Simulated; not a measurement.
# C₂H₇GeN (SMILES C1[CH2][GeH2][NH]1): what the fields show

The calculation's input:

```
crystal:
  periodic: [false, false, false]
  atoms:
    - {symbol: C, position_ang: [-0.788425, -0.072638, -0.768399]}
    - {symbol: C, position_ang: [-0.067755, -1.108902, 0.123924]}
    - {symbol: Ge, position_ang: [0.953951, 0.404103, 0.859703]}
    - {symbol: N, position_ang: [-0.454663, 1.177631, -0.064134]}
    - {symbol: H, position_ang: [-0.388194, -0.114381, -1.790202]}
    - {symbol: H, position_ang: [-1.871265, -0.233150, -0.833422]}
    - {symbol: H, position_ang: [0.471392, -1.888910, -0.409501]}
    - {symbol: H, position_ang: [-0.725296, -1.564931, 0.863652]}
    - {symbol: H, position_ang: [2.376995, 0.624667, 0.289103]}
    - {symbol: H, position_ang: [0.976419, 0.701988, 2.371163]}
    - {symbol: H, position_ang: [-0.417759, 2.017624, -0.621487]}
basis:
  gaussian: {orbitals: def2-TZVPP}
hamiltonian: {xc: pbe0, dispersion: d4}
output: {orbitals: {seedname: orbitals}}
```

Run with:

```sh
dft run in.yaml --threads 4 --pin off --events-out ev --progress --plain --max-ram 10444MiB
```

Geometry: PBE0-D4/def2-TZVP.

Computed with an electronic-structure code, RKS PBE0-D4/def2-TZVPP.

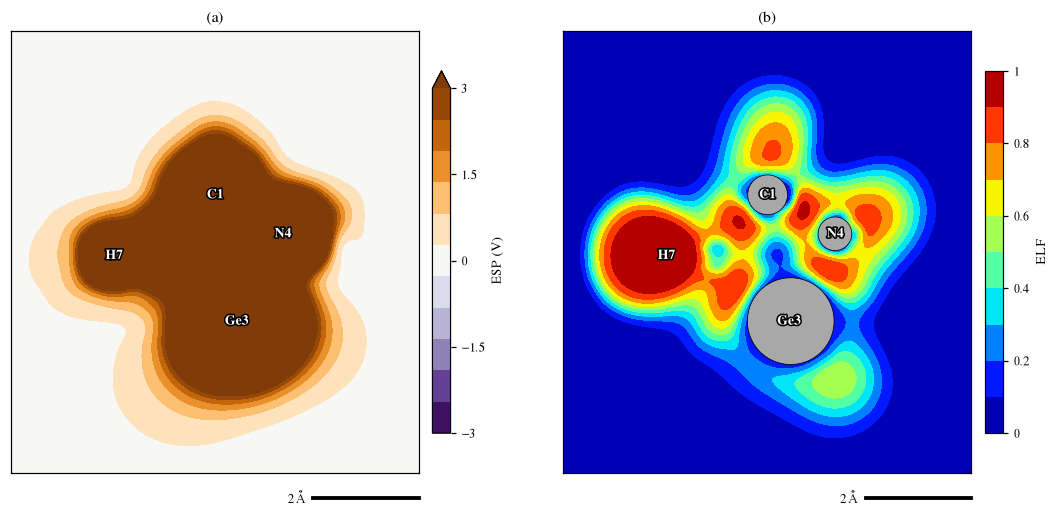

Figure 1. (a) electrostatic potential; (b) electron localisation function on the plane of atoms C1, N4 and Ge3. Grey discs cover the atomic cores in the ELF map.

Question: What does the map show?

Answer:
- Atoms in the plane: C, Ge, N and H.
- C–N (1.47 Å): the ELF peaks at about 0.90 between the atoms: a covalent bond.
- Ge–N (1.85 Å): the ELF peaks at about 0.85 in the valence shell of N, 0.6 Å from its nucleus, and is about 0.45 at the midpoint.
- The potential has no marked negative region in this plane.

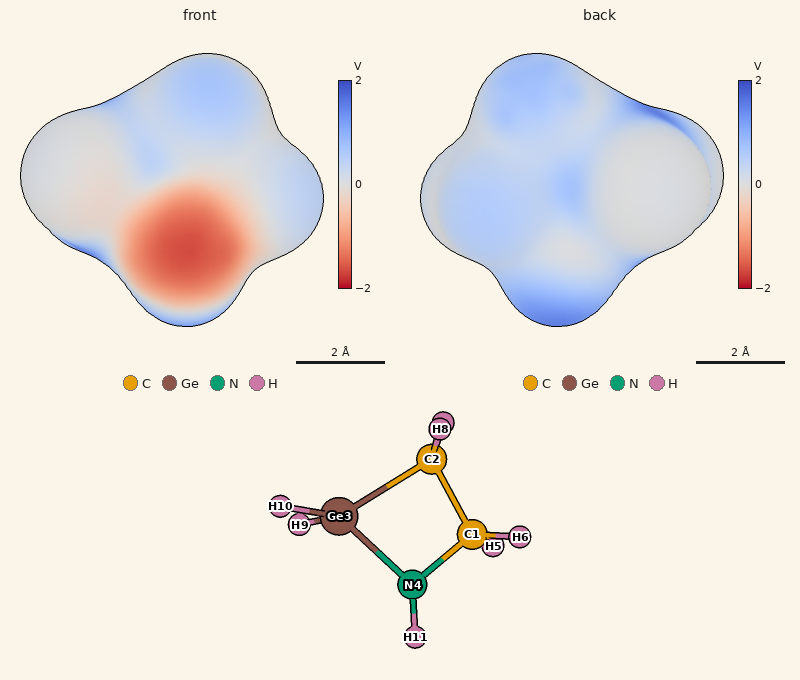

Figure 2. The molecular electrostatic potential painted on the density surface at 0.002 e/bohr³, seen from the front and from behind; red is negative and blue positive. The bare structure is drawn below in the same view.

Question: Which sites attract a positive test charge, and which a negative one?

Answer: A positive charge is drawn to the negative regions and a negative charge to the positive ones. The most negative region (about −1.6 V) lies over N4, the most positive (about +1.4 V) over Ge3 and H11. N4 is a likely acceptor of a hydrogen bond.

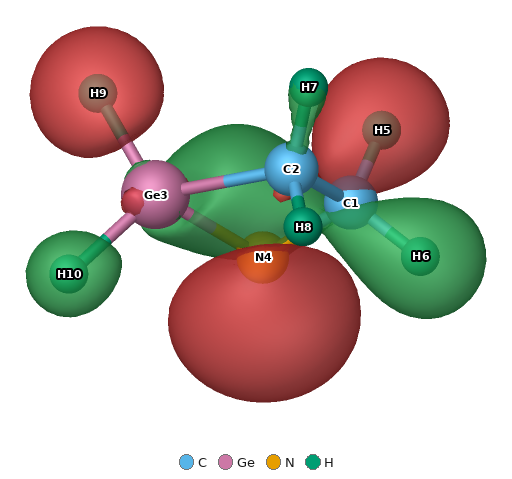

Figure 3. The HOMO at ±0.08 Å⁻³ᐟ² (green and red are the two phases), seen from one side.

Question: Where does this orbital lie, and at what energy?

Answer: Its weight (Hirshfeld) is mainly on N4 (about 60 %), C1 (about 10 %) and Ge3 (about 10 %). Its energy is −6.48 eV.

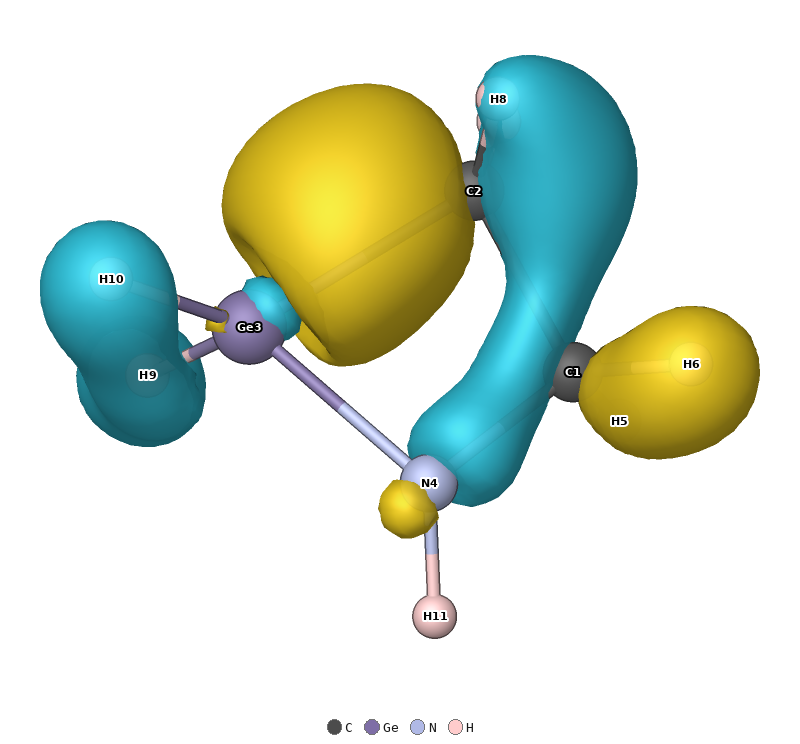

Figure 4. The HOMO−1 at ±0.15 Å⁻³ᐟ² (yellow and cyan are the two phases), seen across its widest extent.

Question: What is the character of this orbital?

Answer: Its weight (Hirshfeld) is mainly on C2 (about 35 %), Ge3 (about 25 %) and C1 (about 10 %). Its energy is −8.09 eV.

Timing: the PBE0-D4/def2-TZVPP single point behind this (11 atoms in its input) needed 1.5 s on 4 threads of Intel Xeon 6975P-C. The host was shared with other jobs. The program was a development build.
